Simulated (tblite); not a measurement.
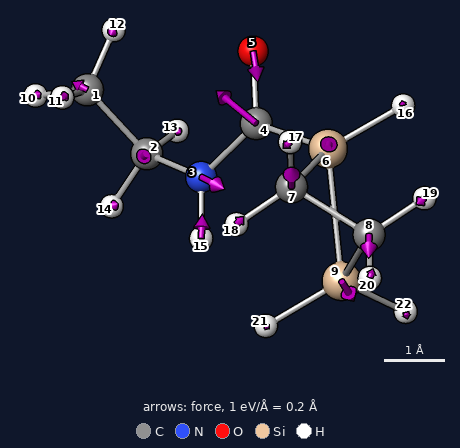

Starting geometry of C₅H₁₃NOSi₂ with the computed forces as purple arrows. The picture is a ball-and-stick view, seen from a free direction.

The calculation used GFN2-xTB geometry optimisation, gas phase (tblite 0.8.0). 

**What follows when this structure is relaxed?**

It isn't relaxed: the largest force vector, on C4, is 5.52 eV/Å. The final displacements have little in common with the starting forces (cosine between the two patterns 0.19). After 128 geometry steps the energy has fallen by 232.0 kJ/mol. The largest moves after the best rigid fit, 1.48 Å, are those of O5 and H20. Largest moves by element: O 1.48 Å, H 1.47 Å, C 0.68 Å, Si 0.62 Å, N 0.35 Å. Some distances before and after: C7–Si9 2.334 → 2.705 Å, Si6–C8 2.340 → 2.692 Å, Si6–Si9 2.225 → 2.331 Å, Si6–C7 1.829 → 1.934 Å. Bond angles that change, for instance: C7–C8–Si9 86.8° → 101.7°, Si6–C7–C8 88.0° → 100.7°, C4–Si6–H16 117.2° → 105.4°. Among other motions, torsion angles change about C2–N3 by about 60°, C7–C8 by about 40°, Si6–Si9 by about 35°. The run took 2.4 s on 1 thread of Arm Neoverse N1, with other jobs on the host.
